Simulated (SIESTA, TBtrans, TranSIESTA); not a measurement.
# Transport through Bi chain with one bond drawn out by 1.4 Å, part 3 of 4

Aim: the current through Bi chain with one bond drawn out by 1.4 Å as the bias grows, with the potential solved under bias. The current runs along the third cell vector; the first and last atoms are layers of the leads.

SIESTA 5.4.2, TranSIESTA 5.4.2 and TBtrans 5.4.2; PBE, numerical atomic orbitals (SZP), PseudoDojo norm-conserving files converted to PSML; Green functions with half-infinite leads (the session's first sound run).

So far, transmission at the Fermi level: step 4 (T(E) at 0 V, case first run) 0.550; step 6 (bias -0.3 V) 0.544. Also open channels of the lead: step 4 3.00.

## 7. The open system under bias, bias -0.6 V

This step: PBE, numerical atomic orbitals (SZP), PseudoDojo norm-conserving files converted to PSML; open system by non-equilibrium Green functions (TranSIESTA 5.4.2).

The bias moves on to -0.6 V from the last converged density.

Contents of DEV.fdf:

```
SystemLabel DEV
NumberOfAtoms 10
NumberOfSpecies 1
%block ChemicalSpeciesLabel
  1 83 Bi
%endblock ChemicalSpeciesLabel
LatticeConstant 1.0 Ang
%block LatticeVectors
  9.000000 0.000000 0.000000
  0.000000 9.000000 0.000000
  0.000000 0.000000 30.400000
%endblock LatticeVectors
AtomicCoordinatesFormat Ang
%block AtomicCoordinatesAndAtomicSpecies
  4.500000 4.500000 1.450000 1
  4.500000 4.500000 4.350000 1
  4.500000 4.500000 7.250000 1
  4.500000 4.500000 10.150000 1
  4.500000 4.500000 13.050000 1
  4.500000 4.500000 17.350000 1
  4.500000 4.500000 20.250000 1
  4.500000 4.500000 23.150000 1
  4.500000 4.500000 26.050000 1
  4.500000 4.500000 28.950000 1
%endblock AtomicCoordinatesAndAtomicSpecies
XC.Functional GGA
XC.Authors PBE
PAO.BasisSize SZP
PAO.EnergyShift 0.01 Ry
PAO.SplitNorm 0.15
Mesh.Cutoff 250 Ry
ElectronicTemperature 300 K
Spin non-polarized
MaxSCFIterations 120
SCF.MustConverge true
SCF.DM.Tolerance 0.002
SCF.H.Tolerance 0.03 eV
TS.SCF.DM.Tolerance 0.0001
TS.SCF.H.Tolerance 3.675e-04 Ry
SCF.Mixer.Method Pulay
SCF.Mixer.Weight 0.1
SCF.Mixer.History 4
WriteMullikenPop 1
%block kgrid.MonkhorstPack
  1 0 0 0.0
  0 1 0 0.0
  0 0 5 0.0
%endblock kgrid.MonkhorstPack
%block TS.Elecs
  Left
  Right
%endblock TS.Elecs
%block TS.Elec.Left
  HS ELEC.TSHS
  DM-init bulk
  chemical-potential Left
  semi-inf-direction -A3
  electrode-position 1
  bulk true
  Eta 0.0001 eV
  Out-of-core true
  tbt.Out-of-core false
%endblock TS.Elec.Left
%block TS.Elec.Right
  HS ELEC.TSHS
  DM-init bulk
  chemical-potential Right
  semi-inf-direction +A3
  electrode-position end -1
  bulk true
  Eta 0.0001 eV
  Out-of-core true
  tbt.Out-of-core false
%endblock TS.Elec.Right
%block TS.ChemPots
  Left
  Right
%endblock TS.ChemPots
%block TS.ChemPot.Left
  mu V/2
  contour.eq
    begin
      C-Left
      T-Left
    end
%endblock TS.ChemPot.Left
%block TS.Contour.C-Left
  part circle
  from -50.0 eV + V/2 to -10 kT + V/2
  points 25
  method g-legendre
%endblock TS.Contour.C-Left
%block TS.Contour.T-Left
  part tail
  from prev to inf
  points 10
  method g-fermi
%endblock TS.Contour.T-Left
%block TS.ChemPot.Right
  mu -V/2
  contour.eq
    begin
      C-Right
      T-Right
    end
%endblock TS.ChemPot.Right
%block TS.Contour.C-Right
  part circle
  from -50.0 eV - V/2 to -10 kT - V/2
  points 25
  method g-legendre
%endblock TS.Contour.C-Right
%block TS.Contour.T-Right
  part tail
  from prev to inf
  points 10
  method g-fermi
%endblock TS.Contour.T-Right
TS.Elecs.Neglect.Principal true
TS.Contours.Eq.Pole 2.5 eV
%block TS.Contours.nEq
  neq
%endblock TS.Contours.nEq
%block TS.Contour.nEq.neq
  part line
  from -|V|/2 - 5 kT to |V|/2 + 5 kT
  delta 0.02 eV
  method mid-rule
%endblock TS.Contour.nEq.neq
SaveElectrostaticPotential true
DM.UseSaveDM true
SolutionMethod transiesta
TS.Voltage -0.6 eV
TS.SCF.dQ.Converge false
TS.Contours.nEq.Eta 0.005 eV
```

The run is started by

```console
$ OMP_NUM_THREADS=1 mpirun -n 2 siesta DEV.fdf > main.scf-0.6.out
```

Output:

```text
[...]
initatomlists: Number of atoms, orbitals, and projectors:     10   140   180
siesta: k-grid: Number of k-points = 3
ts: Voltage                                         =   -0.6000 Volts
Attempting to read DM, EDM from TSDE file... Succeeded...
InitMesh: MESH = 90 x 90 x 300 = 2430000
[...]
iscf     Eharris(eV)        E_KS(eV)     FreeEng(eV)     dDmax    Ef(eV) dHmax(eV)
[...]
ts-scf:    6   -26188.154071   -26188.140619   -26188.140619  0.000736 -4.184085  0.018692
ts-q:    59.245    44.196     0.751    44.196     0.765 -0.432E-01
[...]
ts-q:    59.244    44.196     0.751    44.196     0.765 -0.437E-01
ts-scf:    9   -26188.133124   -26188.133060   -26188.133060  0.000039 -4.184085  0.002015
[...]
SCF Convergence by DM+H criterion
max |DM_out - DM_in|         :     0.0000393095
max |H_out - H_in|      (eV) :     0.0020146716
     Q(TS) - Q(dev)          :    -0.0436665788
SCF cycle converged after 9 iterations
Total charge                  [Q]  :    149.95633
Excess charge                [dQ]  : -4.36666E-02
siesta:         Total =  -22300.270838
siesta:         Fermi =      -4.184085
dhscf: Vacuum level (max, mean) =    0.341593   -0.053320 eV
Job completed
```

Run time: 12 s. Hardware: 2 MPI ranks of Arm Neoverse V2, shared host; peak memory 0.69 GiB.

Electrostatic, mean over the points within 1.5 Å of the atoms' projections. The potential energy less that at 0 V, bias -0.6 V by z:

| z (Å) | potential energy less that at 0 V, bias -0.6 V (eV) |
| --- | --- |
| 0 | -0.300 |
| 2 | -0.292 |
| 4 | -0.285 |
| 6 | -0.286 |
| 8 | -0.301 |
| 10 | -0.245 |
| 12 | -0.270 |
| 14 | -0.255 |
| 16 | 0.169 |
| 18 | 0.299 |
| 20 | 0.233 |
| 22 | 0.282 |
| 24 | 0.286 |
| 26 | 0.284 |
| 28 | 0.292 |
| 30 | 0.300 |

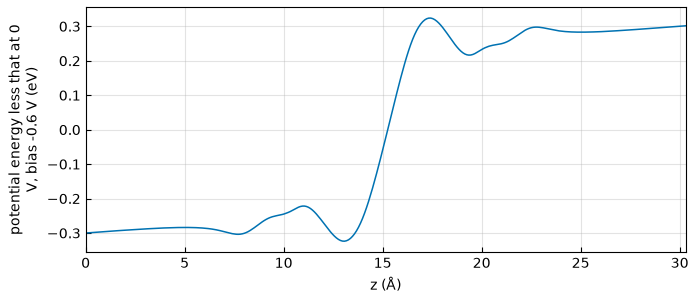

Potential energy less that at 0 V, bias -0.6 V against z.

The open region is not held to a fixed charge; it ends 0.044 electron under neutrality, which can shift levels.

## 8. Transmission and current under bias, bias -0.6 V

This step: PBE, numerical atomic orbitals (SZP), PseudoDojo norm-conserving files converted to PSML; open system by non-equilibrium Green functions (TBtrans 5.4.2).

Contents of TBT.fdf:

```
TS.Voltage -0.6 eV
%block TBT.k
  1 0 0 0.0
  0 1 0 0.0
  0 0 1 0.0
%endblock TBT.k
%block TBT.Contour.line
  from -2.0125 eV to 2.0125 eV
  delta 0.025 eV
  method mid-rule
%endblock TBT.Contour.line
TBT.T.Bulk true
TBT.DOS.Gf true
TBT.T.Eig 3
TBT.Elecs.Eta 0.0001 eV
TBT.DOS.A true
TBT.Current.Orb true
%include DEV.fdf
```

The run is started by

```console
$ OMP_NUM_THREADS=1 mpirun -n 2 tbtrans TBT.fdf > main.tbt-0.6.out
```

Output:

```text
[set-up: chosen lines alone; mixer, timer, moment and ruler lines and repeats of a warning are left out throughout]
                           *  WELCOME TO TBtrans  *
reinit: Reading from file TBT.fdf
reinit: System Label: DEV
tbt: Number of transport k-points = 1
tbt: Electronic temperature (reference)             =  300.0000 K
tbt: Voltage                                        =   -0.6000 Volts
tbt:           >> Electrodes <<
tbt: >> Left
tbt:   Chemical shift                               =   -0.300000 eV
tbt:   Electronic temperature                       =  300.000000 K
[...]
tbt:   Chemical shift                               =    0.300000 eV
tbt:   Electronic temperature                       =  300.000000 K
tbt:   Electrode self-energy imaginary Eta          =  0.1000E-03 eV
ts:              >> TBtrans contour <<
 Left principal cell is perfect!
 Right principal cell is perfect!
Region (4): [A]-device
  [ 4 -- 7 ]
  [ 1 -- 3 ]
  [ 4 -- 5 ]
  [ 8 -- 10 ]
  [ 6 -- 7 ]
Region (3): [TRI] device region
tbt: [memory] sum of electrode and sparse: 427.523 kB
tbt: Estimated file size of DEV.TBT.nc: 1.585 MB
[...]
Currents (ensure entire Fermi function window):
Left -> Right, V [V] / I [A]: -.600000     V / -.121860E-04 A
Left -> Right, V [V] / P [W]: -.600000     V / -.378896E-05 W
```

The job ended after 1.4 s (2 MPI ranks; peak memory 0.19 GiB).

One spin; bias -0.6 V. Table of transmission by energy, zero at the mean Fermi level:

```csv
energy (eV),transmission
-2.000,0.170
-1.800,0.189
-1.600,0.207
-1.400,0.225
-1.200,0.244
-1.000,0.309
-0.800,0.350
-0.600,0.395
-0.400,0.442
-0.200,0.488
0.000,0.528
0.200,0.559
0.400,0.580
0.600,0.591
0.775,0.594
0.800,0.594
1.000,0.588
1.200,0.570
1.400,0.521
1.600,0.413
1.800,0.416
2.000,0.419
```

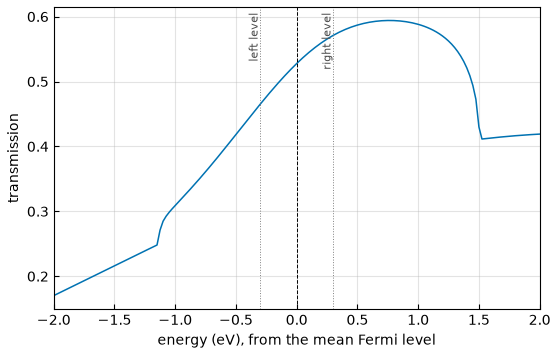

Transmission against energy.

The current is -24.4 μA for both spins, so I/V is 0.524 G0. TBtrans prints one spin, half of that.

## 9. Self-consistent junction under bias, bias -0.9 V

This step: PBE, numerical atomic orbitals (SZP), PseudoDojo norm-conserving files converted to PSML; open system by non-equilibrium Green functions (TranSIESTA 5.4.2).

The bias moves on to -0.9 V from the last converged density.

Edit DEV.fdf of step 7 so:

```diff
@@ -132,3 +132,3 @@
 SolutionMethod transiesta
-TS.Voltage -0.6 eV
+TS.Voltage -0.9 eV
 TS.SCF.dQ.Converge false
```

The run is started by

```console
$ OMP_NUM_THREADS=1 mpirun -n 2 siesta DEV.fdf > main.scf-0.9.out
```

Output:

```text
[...]
initatomlists: Number of atoms, orbitals, and projectors:     10   140   180
siesta: k-grid: Number of k-points = 3
ts: Voltage                                         =   -0.9000 Volts
Attempting to read DM, EDM from TSDE file... Succeeded...
InitMesh: MESH = 90 x 90 x 300 = 2430000
[...]
iscf     Eharris(eV)        E_KS(eV)     FreeEng(eV)     dDmax    Ef(eV) dHmax(eV)
[...]
ts-scf:    6   -26188.089707   -26188.067340   -26188.067340  0.000969 -4.184085  0.018931
ts-q:    59.246    44.196     0.747    44.196     0.767 -0.439E-01
[...]
ts-q:    59.246    44.196     0.746    44.196     0.767 -0.445E-01
ts-scf:    9   -26188.062640   -26188.063054   -26188.063054  0.000093 -4.184085  0.001638
[...]
SCF Convergence by DM+H criterion
max |DM_out - DM_in|         :     0.0000934006
max |H_out - H_in|      (eV) :     0.0016382082
     Q(TS) - Q(dev)          :    -0.0444969059
SCF cycle converged after 9 iterations
Total charge                  [Q]  :    149.95550
Excess charge                [dQ]  : -4.44969E-02
siesta:         Total =  -22300.200833
siesta:         Fermi =      -4.184085
dhscf: Vacuum level (max, mean) =    0.492396   -0.054604 eV
Job completed
```

Wall time 13 s (2 MPI ranks); peak memory 0.64 GiB.

Electrostatic, mean over the points within 1.5 Å of the atoms' projections. Table of potential energy less that at 0 V, bias -0.9 V by z:

```
z (Å)  potential energy less that at 0 V, bias -0.9 V (eV)
    0                                               -0.450
    2                                               -0.438
    4                                               -0.429
    6                                               -0.431
    8                                               -0.455
   10                                               -0.371
   12                                               -0.410
   14                                               -0.387
   16                                                0.252
   18                                                0.453
   20                                                0.354
   22                                                0.423
   24                                                0.430
   26                                                0.428
   28                                                0.438
   30                                                0.451
```

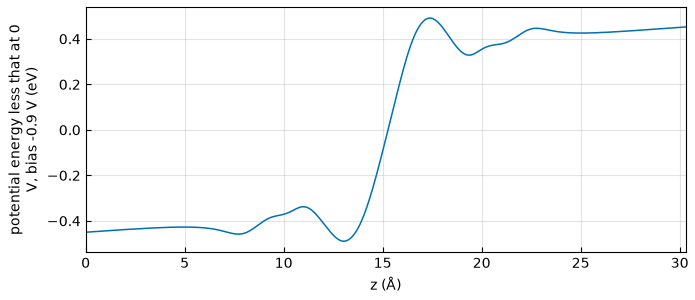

Potential energy less that at 0 V, bias -0.9 V, plotted against z.

The open region is not held to a fixed charge; it ends 0.044 electron under neutrality, which can shift levels.

## 10. Comparing the runs

The series side by side:

```
bias (V)  excess charge of the open region (e)
    -0.9                               -0.0445
    -0.6                               -0.0437
    -0.3                               -0.0429
```

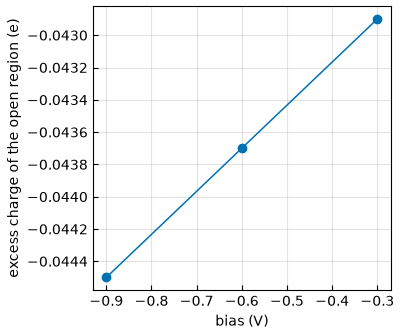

The series as plots.

The runs together. Potential energy less that at 0 V against z:

```
z (Å)  -0.9 (eV)  -0.6 (eV)  -0.3 (eV)
  0.0     -0.450     -0.300     -0.150
  2.5     -0.436     -0.290     -0.145
  5.0     -0.427     -0.284     -0.141
  7.5     -0.457     -0.303     -0.150
 10.0     -0.371     -0.245     -0.121
 12.5     -0.462     -0.305     -0.151
 15.0    -0.0942    -0.0590    -0.0267
 17.5      0.490      0.323      0.160
 20.0      0.354      0.233      0.115
 22.5      0.444      0.296      0.148
 25.0      0.426      0.283      0.141
 27.5      0.435      0.290      0.145
 30.0      0.451      0.300      0.150
```

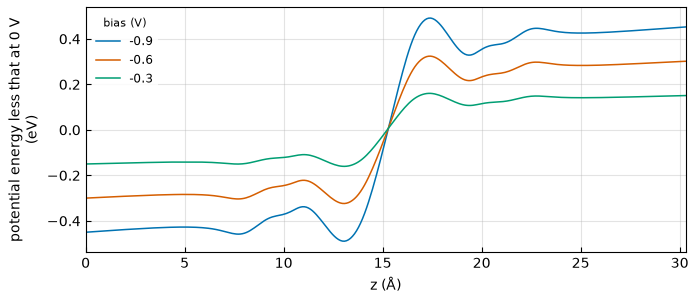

Potential energy less that at 0 V, plotted against z.

## 11. Transmission and current under bias, bias -0.9 V

This step: PBE, numerical atomic orbitals (SZP), PseudoDojo norm-conserving files converted to PSML; open system by non-equilibrium Green functions (TBtrans 5.4.2).

Edit TBT.fdf of step 8 so:

```diff
@@ -1,2 +1,2 @@
-TS.Voltage -0.6 eV
+TS.Voltage -0.9 eV
 %block TBT.k
```

The run is started by

```console
$ OMP_NUM_THREADS=1 mpirun -n 2 tbtrans TBT.fdf > main.tbt-0.9.out
```

Output:

```text
[set-up: chosen lines alone; mixer, timer, moment and ruler lines and repeats of a warning are left out throughout]
                           *  WELCOME TO TBtrans  *
reinit: Reading from file TBT.fdf
reinit: System Label: DEV
tbt: Number of transport k-points = 1
tbt: Electronic temperature (reference)             =  300.0000 K
tbt: Voltage                                        =   -0.9000 Volts
tbt:           >> Electrodes <<
tbt: >> Left
tbt:   Chemical shift                               =   -0.450000 eV
tbt:   Electronic temperature                       =  300.000000 K
[...]
tbt:   Chemical shift                               =    0.450000 eV
tbt:   Electronic temperature                       =  300.000000 K
tbt:   Electrode self-energy imaginary Eta          =  0.1000E-03 eV
ts:              >> TBtrans contour <<
 Left principal cell is perfect!
 Right principal cell is perfect!
Region (4): [A]-device
  [ 4 -- 7 ]
  [ 1 -- 3 ]
  [ 4 -- 5 ]
  [ 8 -- 10 ]
  [ 6 -- 7 ]
Region (3): [TRI] device region
tbt: [memory] sum of electrode and sparse: 427.523 kB
tbt: Estimated file size of DEV.TBT.nc: 1.585 MB
[...]
Currents (ensure entire Fermi function window):
Left -> Right, V [V] / I [A]: -.900000     V / -.175044E-04 A
Left -> Right, V [V] / P [W]: -.900000     V / -.832713E-05 W
```

Wall time 1.4 s (2 MPI ranks); peak memory 0.19 GiB.

One spin; bias -0.9 V. Table of transmission by energy, zero at the mean Fermi level:

| energy (eV) | transmission |
| --- | --- |
| -2.0000 | 0.171 |
| -1.7500 | 0.194 |
| -1.5000 | 0.217 |
| -1.2500 | 0.239 |
| -1.0000 | 0.261 |
| -0.7500 | 0.360 |
| -0.5000 | 0.405 |
| -0.2500 | 0.455 |
| 0.0000 | 0.505 |
| 0.2500 | 0.550 |
| 0.5000 | 0.582 |
| 0.7500 | 0.598 |
| 0.8250 | 0.599 |
| 1.0000 | 0.593 |
| 1.2500 | 0.540 |
| 1.5000 | 0.410 |
| 1.7500 | 0.415 |
| 2.0000 | 0.418 |

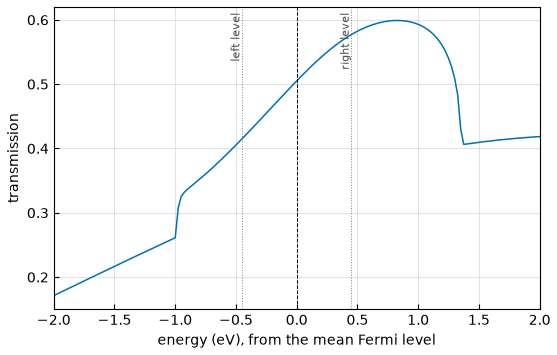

Transmission against energy.

The current is -35.0 μA for both spins, so I/V is 0.502 G0. TBtrans prints one spin, half of that. By hand: Landauer's sum over the window from -0.45 to 0.45 eV: T at five even points is 0.415, 0.460, 0.505, 0.546, 0.577, Simpson's rule gives a mean of 0.502, and I ≈ 77.48 µS × 0.502 × -0.9 V = -35.0 μA, with sharp Fermi edges.

## 12. The series together

The runs compared:

```csv
bias (V),"current (A, both spins)"
-0.9,-3.50e-5
-0.6,-2.44e-5
-0.3,-1.26e-5
```

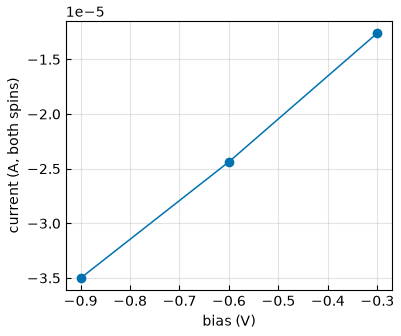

The series as plots.

The runs together. Transmission against energy, zero at the mean Fermi level:

| energy (eV) | -0.9 | -0.6 | -0.3 |
| --- | --- | --- | --- |
| -2.0000 | 0.171 | 0.170 | 0.169 |
| -1.7500 | 0.194 | 0.193 | 0.193 |
| -1.5000 | 0.217 | 0.216 | 0.216 |
| -1.2500 | 0.239 | 0.239 | 0.253 |
| -1.0000 | 0.261 | 0.309 | 0.305 |
| -0.7500 | 0.360 | 0.361 | 0.363 |
| -0.5000 | 0.405 | 0.418 | 0.428 |
| -0.2500 | 0.455 | 0.476 | 0.493 |
| 0.0000 | 0.505 | 0.528 | 0.544 |
| 0.2500 | 0.550 | 0.565 | 0.575 |
| 0.5000 | 0.582 | 0.587 | 0.589 |
| 0.6750 | 0.595 | 0.593 | 0.591 |
| 0.7500 | 0.598 | 0.594 | 0.591 |
| 0.8250 | 0.599 | 0.594 | 0.589 |
| 1.0000 | 0.593 | 0.588 | 0.584 |
| 1.2500 | 0.540 | 0.562 | 0.565 |
| 1.5000 | 0.410 | 0.430 | 0.519 |
| 1.7500 | 0.415 | 0.416 | 0.416 |
| 2.0000 | 0.418 | 0.419 | 0.419 |

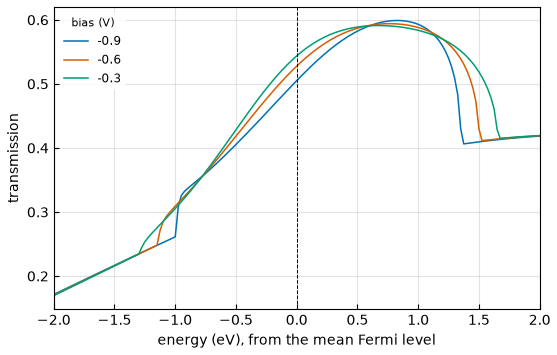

Transmission against energy.

## 13. Current against voltage, case first run

This step: PBE, numerical atomic orbitals (SZP), PseudoDojo norm-conserving files converted to PSML; open system by non-equilibrium Green functions (SIESTA post-processed).

The currents of all voltages are gathered, beside the estimate that a fixed zero-bias T(E) would give.

Current through one cell, both spins against bias:

```
bias (V)  self-consistent (μA)  from the zero-bias transmission (μA)
   0.000                     0                                     0
  -0.300                 -12.6                                 -12.7
  -0.600                 -24.4                                 -25.3
  -0.900                 -35.0                                 -37.5
```

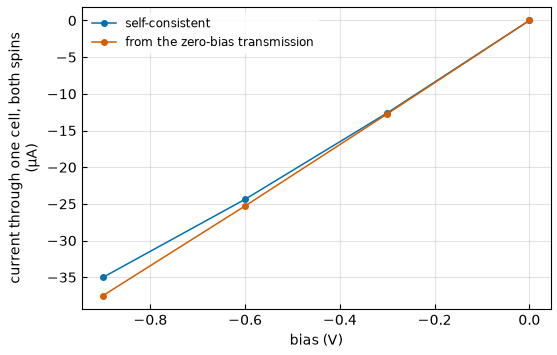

Current through one cell, both spins, plotted against bias.

(Continued in part 4 of 4.)

[Logs are printed without paths, hosts, clocks, repeated set-up lines and the standing remarks that a program may print on its own settings, such as how far it seeks lower states.]

[Hosts, paths, dates, database ids (printed as entryN), source tags and the programs' standing remarks are cut or masked in the printed files.]

[The hand estimate by Mott's formula is printed only where it lies within 25 % of the full integral.]
